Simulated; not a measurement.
```
C
1.0
     2.46570    0.00000    0.00000
    -1.23285    2.13536    0.00000
     0.00000    0.00000   17.50000
C
4
Direct
  0.33333 0.66667 0.25714
  0.66667 0.33333 0.25714
  0.66667 0.33333 0.51486
  0.00000 0.00000 0.51486
```

A point of a scan over the structure, not its minimum; PAW files of the earlier set (soft_1).

Computed with an electronic-structure code, DFT PBE+D3(BJ), scalar-relativistic, plane waves, PAW.

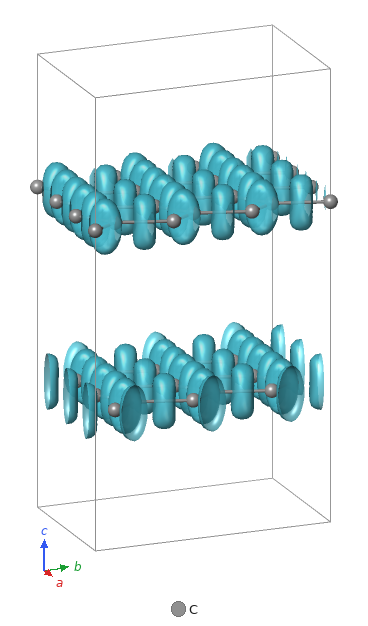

C (slab). Isosurface of the electron localisation function at 0.8 (cyan), seen slightly off an axis. Only the valence region is drawn (cores and ρ < 0.01 e/Å³ removed). Sticks mark near contacts.

Core electrons are frozen (PAW), and the valence fields are smoothed inside the atomic spheres.

Q: Identify the bonds, lone pairs and shells in this picture.

A: The surface consists of six regions between bonded C–C atoms (shared pairs), counted in one cell of 4 atoms. Counts are for one cell; the picture repeats the cell along the surface. Along the contacts the grid gives the following. C–C (1.42 Å): the ELF peaks at about 0.95 between the atoms, as expected for localised, covalent bonding.

The PBE+D3(BJ) single point behind this (4 atoms in its input) took 1.5 s on one thread of AMD EPYC 9R45 (Zen 5), with a peak memory of 0.38 GiB. Launch command: `dft run input.yaml --threads 1 --pin off --max-ram 3072MiB --backend cpu --events-out ev --progress --plain --runs-dir out`. The host was shared with other jobs. The program was a development build.
